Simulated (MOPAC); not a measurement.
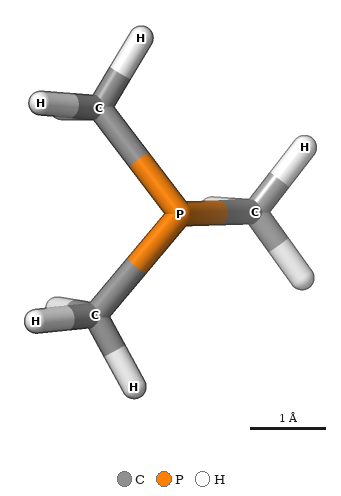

**Figure 1.** The structure as given in the input (stick view, seen at a tilt).

## Frequency calculation of C3H9P (part 1 of 3)

The run: frequency calculation of C3H9P. Method and program: RM1, RHF (MOPAC 23.2.5).

The geometry was optimised with RM1.

### The input (c3h9p.mop)
```
SINGLET THERMO(200,600,200) FORCE RM1 AUX(PRECISION=9) THREADS=1
C3H9P

C     -0.506161 +1     1.422746 +1    -0.595367 +1
P      0.630876 +1    -0.004883 +1    -0.656946 +1
C      1.190016 +1    -0.045370 +1     1.081005 +1
C     -0.574496 +1    -1.376558 +1    -0.638459 +1
H     -1.060719 +1     1.524610 +1    -1.537521 +1
H      0.047272 +1     2.360507 +1    -0.454394 +1
H     -1.258529 +1     1.384363 +1     0.203916 +1
H      0.385813 +1    -0.034310 +1     1.829013 +1
H      1.786461 +1    -0.945173 +1     1.281417 +1
H      1.834318 +1     0.814538 +1     1.306802 +1
H     -0.067427 +1    -2.344126 +1    -0.527736 +1
H     -1.133310 +1    -1.421689 +1    -1.582522 +1
H     -1.324134 +1    -1.326631 +1     0.162749 +1
```

Machine: 1 thread of AMD EPYC (Zen 3), 64 GiB of memory available, shared host.

Run as:
```bash
mopac c3h9p.mop
```

### Log
```
MOPAC v23.2.5
RM1 CALCULATION RESULTS

 *  RM1        - The RM1 Hamiltonian to be used
 *  SINGLET    - SPIN STATE DEFINED AS A SINGLET
 *  FORCE      - FORCE CALCULATION SPECIFIED
 *  THREADS=1  - MULTI-THREADING NOT USED
 *  AUX        - OUTPUT AUXILIARY INFORMATION
 *  THERMO     - THERMODYNAMIC QUANTITIES TO BE CALCULATED
SINGLET THERMO(200,600,200) FORCE RM1 AUX(PRECISION=9) THREADS=1
 C3H9P

   ATOM   CHEMICAL          X               Y               Z
  NUMBER   SYMBOL      (ANGSTROMS)     (ANGSTROMS)     (ANGSTROMS)

     1       C         -0.50616100  *   1.42274600  *  -0.59536700  *
     2       P          0.63087600  *  -0.00488300  *  -0.65694600  *
     3       C          1.19001600  *  -0.04537000  *   1.08100500  *
     4       C         -0.57449600  *  -1.37655800  *  -0.63845900  *
     5       H         -1.06071900  *   1.52461000  *  -1.53752100  *
     6       H          0.04727200  *   2.36050700  *  -0.45439400  *
     7       H         -1.25852900  *   1.38436300  *   0.20391600  *
     8       H          0.38581300  *  -0.03431000  *   1.82901300  *
     9       H          1.78646100  *  -0.94517300  *   1.28141700  *
    10       H          1.83431800  *   0.81453800  *   1.30680200  *
    11       H         -0.06742700  *  -2.34412600  *  -0.52773600  *
    12       H         -1.13331000  *  -1.42168900  *  -1.58252200  *
    13       H         -1.32413400  *  -1.32663100  *   0.16274900  *

          CARTESIAN COORDINATES

    NO.       ATOM           X           Y           Z

     1         C         -0.5062      1.4227     -0.5954
     2         P          0.6309     -0.0049     -0.6569
     3         C          1.1900     -0.0454      1.0810
     4         C         -0.5745     -1.3766     -0.6385
     5         H         -1.0607      1.5246     -1.5375
     6         H          0.0473      2.3605     -0.4544
     7         H         -1.2585      1.3844      0.2039
     8         H          0.3858     -0.0343      1.8290
     9         H          1.7865     -0.9452      1.2814
    10         H          1.8343      0.8145      1.3068
    11         H         -0.0674     -2.3441     -0.5277
    12         H         -1.1333     -1.4217     -1.5825
    13         H         -1.3241     -1.3266      0.1627

           Empirical Formula: C3 H9 P  =    13 atoms

      MOLECULAR POINT GROUP   :   C3v

 SINGLET STATE CALCULATION

      RHF CALCULATION, NO. OF DOUBLY OCCUPIED LEVELS = 13

          HEAT OF FORMATION =     -38.917653 KCALS/MOLE

          CARTESIAN COORDINATE DERIVATIVES

   NUMBER  ATOM         X            Y            Z

     1       C     -0.002022     0.001573    -0.001191
     2       P      0.001092     0.000470    -0.000570
     3       C      0.002613     0.001071    -0.001532
     4       C     -0.000808     0.000997     0.000406
     5       H     -0.000575     0.000555    -0.000583
     6       H     -0.000364     0.000210     0.004176
     7       H      0.001653    -0.001945    -0.000923
     8       H     -0.000686    -0.000289    -0.003429
     9       H     -0.004361    -0.000082     0.001240
    10       H      0.003067    -0.002442     0.003340
    11       H     -0.000569     0.001472    -0.001004
    12       H      0.000445    -0.000427    -0.000389
    13       H      0.000514    -0.001162     0.000458

 DIPOLE           X         Y         Z       TOTAL
 POINT-CHG.     0.757    -0.904    -1.123     1.628
 HYBRID        -1.245     1.488     1.848     2.679
 SUM           -0.489     0.584     0.725     1.051

          GRADIENT NORM =   0.01063

          MOLECULAR WEIGHT =   76.08

          ROTATIONAL CONSTANTS IN CM(-1)

          A =    0.19524913   B =    0.19523656   C =    0.12412093

           PRINCIPAL MOMENTS OF INERTIA IN UNITS OF 10**(-40)*GRAM-CM**2

          A =      143.3694   B =      143.3786   C =      225.5281

          ORIENTATION OF MOLECULE IN FORCE CALCULATION

    NO.       ATOM         X         Y         Z

     1          C      -1.5824   -0.2912   -0.3617
     2          P       0.2438   -0.2912   -0.3617
     3          C       0.5650    1.5064   -0.3617
     4          C       0.5650   -0.6748    1.3946
     5          H      -1.9755   -1.3066   -0.2204
     6          H      -1.9756    0.0664   -1.3224
     7          H      -2.0478    0.3315    0.4142
     8          H       0.0304    2.0747    0.4114
     9          H       1.6330    1.7152   -0.2159
    10          H       0.2863    1.9556   -1.3240
    11          H       1.6334   -0.5791    1.6289
    12          H       0.2841   -1.7101    1.6287
    13          H       0.0322   -0.0392    2.1148

    FIRST DERIVATIVES WILL BE USED IN THE CALCULATION OF SECOND DERIVATIVES

          ESTIMATED TIME TO COMPLETE CALCULATION =        0.61 SECONDS

    FOR POINT-GROUP C3v  THERE ARE   6 UNIQUE SYMMETRY FUNCTIONS.

 STEP:   1 TIME =     0.00 SECS, INTEGRAL =      0.00 TIME LEFT: 172799.99
 STEP:   2 TIME =     0.01 SECS, INTEGRAL =      0.01 TIME LEFT: 172799.98
 STEP:   3 TIME =     0.01 SECS, INTEGRAL =      0.02 TIME LEFT: 172799.98
 STEP:   4 TIME =     0.00 SECS, INTEGRAL =      0.02 TIME LEFT: 172799.98
 STEP:   5 TIME =     0.00 SECS, INTEGRAL =      0.02 TIME LEFT: 172799.98
 STEP:   6 TIME =     0.01 SECS, INTEGRAL =      0.02 TIME LEFT: 172799.97
 STEP:   7                       INTEGRAL =      0.02 TIME LEFT: 172799.97
 STEP:   8                       INTEGRAL =      0.02 TIME LEFT: 172799.97
 STEP:   9                       INTEGRAL =      0.02 TIME LEFT: 172799.97
 STEP:  10                       INTEGRAL =      0.02 TIME LEFT: 172799.97
 STEP:  11                       INTEGRAL =      0.02 TIME LEFT: 172799.97
 STEP:  12                       INTEGRAL =      0.02 TIME LEFT: 172799.97
 STEP:  13 TIME =     0.01 SECS, INTEGRAL =      0.03 TIME LEFT: 172799.96
 STEP:  14 TIME =     0.00 SECS, INTEGRAL =      0.03 TIME LEFT: 172799.96
 STEP:  15 TIME =     0.01 SECS, INTEGRAL =      0.04 TIME LEFT: 172799.95
 STEP:  16                       INTEGRAL =      0.04 TIME LEFT: 172799.95
 STEP:  17                       INTEGRAL =      0.04 TIME LEFT: 172799.95
 STEP:  18                       INTEGRAL =      0.04 TIME LEFT: 172799.95
 STEP:  19 TIME =     0.01 SECS, INTEGRAL =      0.05 TIME LEFT: 172799.95
 STEP:  20 TIME =     0.01 SECS, INTEGRAL =      0.05 TIME LEFT: 172799.94
 STEP:  21 TIME =     0.01 SECS, INTEGRAL =      0.06 TIME LEFT: 172799.93
 STEP:  22                       INTEGRAL =      0.06 TIME LEFT: 172799.93
 STEP:  23                       INTEGRAL =      0.06 TIME LEFT: 172799.93
 STEP:  24                       INTEGRAL =      0.06 TIME LEFT: 172799.93
 STEP:  25                       INTEGRAL =      0.06 TIME LEFT: 172799.93
 STEP:  26                       INTEGRAL =      0.06 TIME LEFT: 172799.93
 STEP:  27                       INTEGRAL =      0.06 TIME LEFT: 172799.93
 STEP:  28                       INTEGRAL =      0.06 TIME LEFT: 172799.93
 STEP:  29                       INTEGRAL =      0.06 TIME LEFT: 172799.93
 STEP:  30                       INTEGRAL =      0.06 TIME LEFT: 172799.93
 STEP:  31                       INTEGRAL =      0.06 TIME LEFT: 172799.93
 STEP:  32                       INTEGRAL =      0.06 TIME LEFT: 172799.93
 STEP:  33                       INTEGRAL =      0.06 TIME LEFT: 172799.93
 STEP:  34                       INTEGRAL =      0.06 TIME LEFT: 172799.93
 STEP:  35                       INTEGRAL =      0.06 TIME LEFT: 172799.93
 STEP:  36                       INTEGRAL =      0.06 TIME LEFT: 172799.93
 STEP:  37                       INTEGRAL =      0.06 TIME LEFT: 172799.93
 STEP:  38                       INTEGRAL =      0.06 TIME LEFT: 172799.93
 STEP:  39                       INTEGRAL =      0.06 TIME LEFT: 172799.93

(To convert to Hartree/Bohr^2, multiply by (10^(-21) x N x a0^2)/(4.184 x 627.51) =  0.0642)

           FORCE MATRIX IN MILLIDYNES/ANGSTROM

                  C  1       P  2       C  3       C  4       H  5       H  6
 ------------------------------------------------------------------------------
     C    1  12.044956
     P    2   2.620838   6.975065
     C    3   0.397125   2.620764  12.044956
     C    4   0.397110   2.621022   0.397110  12.044956
     H    5   4.603669   0.274792   0.060040   0.021614   5.158584
     H    6   4.603793   0.274904   0.021437   0.059899   0.474568   5.158584
     H    7   4.575235   0.477521   0.029132   0.029172   0.479068   0.479406
     H    8   0.029979   0.477676   4.575435   0.029909   0.007282   0.003384
     H    9   0.059899   0.274996   4.603978   0.021454   0.009866   0.003187
     H   10   0.021437   0.274554   4.603793   0.059965   0.003105   0.003093
     H   11   0.059965   0.274812   0.021454   4.603978   0.003187   0.009866
     H   12   0.021454   0.274799   0.059965   4.603793   0.003093   0.003105
     H   13   0.029909   0.477641   0.029909   4.575435   0.003384   0.007282

                  H  7       H  8       H  9       H 10       H 11       H 12
 ------------------------------------------------------------------------------
     H    7   5.212309
     H    8   0.011836   5.212309
     H    9   0.006925   0.479068   5.158584
     H   10   0.003243   0.479406   0.474568   5.158584
     H   11   0.006902   0.003177   0.003093   0.003105   5.158584
     H   12   0.003177   0.006902   0.003187   0.009866   0.474568   5.158584
     H   13   0.011833   0.011833   0.003384   0.007282   0.479068   0.479406

                  H 13
 ------------------
     H   13   5.212309

          HEAT OF FORMATION =     -38.917653 KCALS/MOLE

          ZERO POINT ENERGY      67.394 KCAL/MOL

           NORMAL COORDINATE ANALYSIS (Total motion = 1 Angstrom)

   Root No.       1         2         3         4         5         6         7         8

                 1 A2      1 E       1 E       2 E       2 E       1 A1      2 A1      3 E

                  99.2     108.5     108.5     251.5     251.5     299.8     689.1     722.7

           1    0.0000    0.0002   -0.0060   -0.0219   -0.0014   -0.0182    0.0710    0.0044
           2   -0.0039   -0.0059    0.0070   -0.0256    0.0511   -0.0267    0.0119   -0.0179
           3    0.0032    0.0043    0.0092   -0.0250   -0.0440   -0.0331    0.0148    0.0151
           4    0.0000    0.0002   -0.0058   -0.0248   -0.0015   -0.0238   -0.0150   -0.0022
           5    0.0000    0.0048   -0.0017   -0.0068   -0.0221    0.0284    0.0180   -0.0418
           6   -0.0000   -0.0037   -0.0025   -0.0113    0.0167    0.0353    0.0223    0.0321
           7   -0.0039   -0.0023    0.0082    0.0354   -0.0459    0.0294   -0.0242    0.0291
           8    0.0007    0.0053   -0.0043   -0.0163   -0.0116    0.0132   -0.0678    0.0779
           9   -0.0032    0.0094    0.0002    0.0507    0.0057   -0.0331    0.0148   -0.0014
          10    0.0039    0.0017    0.0084    0.0293    0.0499    0.0294   -0.0242   -0.0295
          11    0.0032   -0.0081    0.0005    0.0536   -0.0014   -0.0352    0.0289    0.0154
          12   -0.0000   -0.0069   -0.0047   -0.0063    0.0094    0.0059   -0.0631   -0.0717
          13    0.0079    0.0003   -0.0099   -0.0050   -0.0735    0.0223    0.1163   -0.0926
          14   -0.0218    0.0163    0.0097   -0.0334    0.0788   -0.0459   -0.0086    0.0153
          15   -0.1039    0.1649    0.0176   -0.0323   -0.0502   -0.0571   -0.0058   -0.0179
          16   -0.0079    0.0004   -0.0099   -0.0143    0.0723    0.0223    0.1163    0.1052
          17    0.0969   -0.1582    0.0029   -0.0326    0.0623   -0.0460   -0.0038    0.0206
          18    0.0435   -0.0518    0.0092   -0.0308   -0.0706   -0.0570   -0.0097   -0.0122
          19    0.0000   -0.0000    0.0006   -0.0437   -0.0027   -0.0883   -0.0026    0.0022
          20   -0.0898    0.1151    0.0137   -0.0349    0.0917   -0.0480   -0.0096    0.0133
          21    0.0723   -0.0933    0.0079   -0.0312   -0.0776   -0.0596   -0.0119   -0.0113
          22   -0.0884   -0.0607   -0.1053    0.0675   -0.0732    0.0627    0.0099   -0.0041
          23    0.0158    0.0103    0.0191   -0.0318   -0.0263    0.0785    0.0009    0.0414
          24   -0.0723   -0.0343   -0.0950    0.0844   -0.0016   -0.0596   -0.0119    0.0013
          25   -0.0201   -0.0134   -0.0124    0.0472   -0.0558    0.0413   -0.0120    0.0124
          26    0.0116    0.0105   -0.0024   -0.0801    0.0343   -0.0300   -0.1160    0.1625
          27    0.1039    0.0866    0.1543    0.0593    0.0100   -0.0571   -0.0058   -0.0048
          28    0.0940    0.0672    0.1534    0.0557   -0.0602    0.0414   -0.0167    0.0020
          29   -0.0248   -0.0039   -0.0322    0.0530   -0.0309   -0.0300   -0.1152    0.0723
          30   -0.0435   -0.0151   -0.0549    0.0778    0.0007   -0.0570   -0.0097    0.0042
          31    0.0201    0.0142   -0.0113    0.0398    0.0612    0.0413   -0.0120   -0.0120
          32   -0.0990   -0.0919    0.1445    0.0747    0.0069   -0.0494    0.0191    0.0414
          33   -0.0335   -0.0307    0.0283   -0.0605   -0.0435   -0.0415   -0.1146   -0.1594
          34   -0.0940   -0.0770    0.1478    0.0476    0.0666    0.0414   -0.0167    0.0022
          35    0.0372    0.0169   -0.0456    0.0652    0.0008   -0.0493    0.0151    0.0097
          36    0.0335    0.0098   -0.0425    0.0640    0.0383   -0.0415   -0.1146   -0.0575
          37    0.0884    0.0674   -0.1004    0.0577    0.0809    0.0628    0.0099    0.0053
          38    0.0740    0.0419   -0.0939    0.0891    0.0071   -0.0750   -0.0118    0.0084
          39   -0.0000   -0.0027   -0.0018   -0.0163    0.0242    0.0640   -0.0017   -0.0385

   Root No.       9        10        11        12        13        14        15        16

                 3 E       2 A2      4 E       4 E       5 E       5 E       3 A1      4 A1

                 722.7     761.0     806.1     806.1     868.1     868.1     939.8    1246.1

           1    0.0944   -0.0000   -0.0019    0.0002   -0.0030    0.0222    0.0169   -0.0231
           2    0.0085    0.0178    0.0118   -0.0192    0.0226   -0.0127   -0.0156   -0.0031
           3    0.0087   -0.0143    0.0181    0.0126   -0.0140   -0.0210   -0.0194   -0.0039
           4   -0.0479   -0.0000   -0.0104    0.0011    0.0023   -0.0174   -0.0123   -0.0006
           5   -0.0138    0.0000   -0.0025    0.0098   -0.0151   -0.0077    0.0146    0.0007
           6   -0.0212   -0.0000   -0.0050   -0.0072    0.0137   -0.0055    0.0182    0.0009
           7   -0.0054    0.0175    0.0209   -0.0049   -0.0216    0.0089    0.0124    0.0071
           8    0.0449   -0.0031   -0.0045    0.0027    0.0226    0.0122   -0.0194    0.0222
           9   -0.0178    0.0143    0.0058    0.0217    0.0056    0.0244   -0.0194   -0.0039
          10   -0.0025   -0.0175    0.0214    0.0007    0.0185    0.0139    0.0124    0.0071
          11   -0.0286   -0.0146    0.0026   -0.0216   -0.0062    0.0204   -0.0148   -0.0085
          12    0.0474   -0.0000   -0.0045   -0.0065   -0.0270    0.0109   -0.0231    0.0209
          13    0.1397    0.1325    0.0747   -0.1286    0.1334   -0.0416   -0.0681    0.0899
          14   -0.0113   -0.0287   -0.0250    0.0270   -0.0266    0.0183    0.0228   -0.0346
          15   -0.0029    0.0281   -0.0311   -0.0207    0.0176    0.0252    0.0213    0.0271
          16    0.1299   -0.1325    0.0973    0.1113   -0.1182   -0.0729   -0.0681    0.0899
          17   -0.0025   -0.0336   -0.0197    0.0304   -0.0275    0.0145    0.0159    0.0338
          18   -0.0105    0.0221   -0.0346   -0.0154    0.0155    0.0280    0.0268   -0.0280
          19    0.0462    0.0000   -0.1395    0.0140   -0.0203    0.1524    0.1395    0.0984
          20   -0.0065   -0.0262   -0.0275    0.0238   -0.0206    0.0237    0.0237    0.0295
          21   -0.0067    0.0211   -0.0382   -0.0131    0.0096    0.0338    0.0294    0.0367
          22    0.0133   -0.0258   -0.0405    0.0420    0.0537    0.0188   -0.0478   -0.0464
          23    0.0191    0.0046   -0.0517    0.1263    0.1190    0.0913   -0.1332   -0.0917
          24    0.0133   -0.0210    0.0003   -0.0416   -0.0182   -0.0303    0.0294    0.0367
          25    0.0045   -0.0050   -0.0074    0.0099    0.0098    0.0056   -0.0105    0.0182
          26   -0.0299    0.1355    0.1456   -0.0336   -0.1282    0.0623    0.0711   -0.0946
          27    0.0179   -0.0281   -0.0089   -0.0370   -0.0063   -0.0298    0.0213    0.0271
          28    0.0447   -0.0564   -0.0462   -0.0138    0.0347   -0.0319   -0.0037   -0.0491
          29    0.1467   -0.1245   -0.0634   -0.1307    0.0236   -0.1288    0.0699   -0.0826
          30    0.0157   -0.0221   -0.0029   -0.0388   -0.0098   -0.0303    0.0268   -0.0280
          31    0.0057    0.0050   -0.0091   -0.0083   -0.0110    0.0030   -0.0105    0.0182
          32    0.0199    0.0564   -0.0336    0.0364   -0.0094   -0.0462    0.0056    0.0466
          33   -0.0097   -0.1264    0.1453    0.0120    0.1082    0.0837    0.0740   -0.0867
          34    0.0447    0.0564   -0.0427    0.0227   -0.0253   -0.0393   -0.0037   -0.0491
          35   -0.0169   -0.0050    0.0123    0.0077    0.0146    0.0015    0.0113   -0.0097
          36    0.1531    0.1264   -0.0360    0.1458    0.0144   -0.1331    0.0740   -0.0867
          37    0.0128    0.0258   -0.0476   -0.0332   -0.0569    0.0051   -0.0478   -0.0464
          38    0.0081    0.0215    0.0238    0.0641    0.0547   -0.0370    0.0571    0.0554
          39    0.0254    0.0000   -0.0709   -0.1024   -0.1304    0.0526   -0.1239   -0.0818

   Root No.      17        18        19        20        21        22        23        24

                 6 E       6 E       3 A2      7 E       7 E       5 A1      8 E       8 E

                1260.2    1260.2    1283.5    1287.9    1287.9    1289.6    1289.8    1289.8
```

The MOPAC run behind this (13 atoms in its input) needed 0.16 s of wall time on one thread of AMD EPYC 7R43 (Zen 3). The machine was shared, so the time is rough.
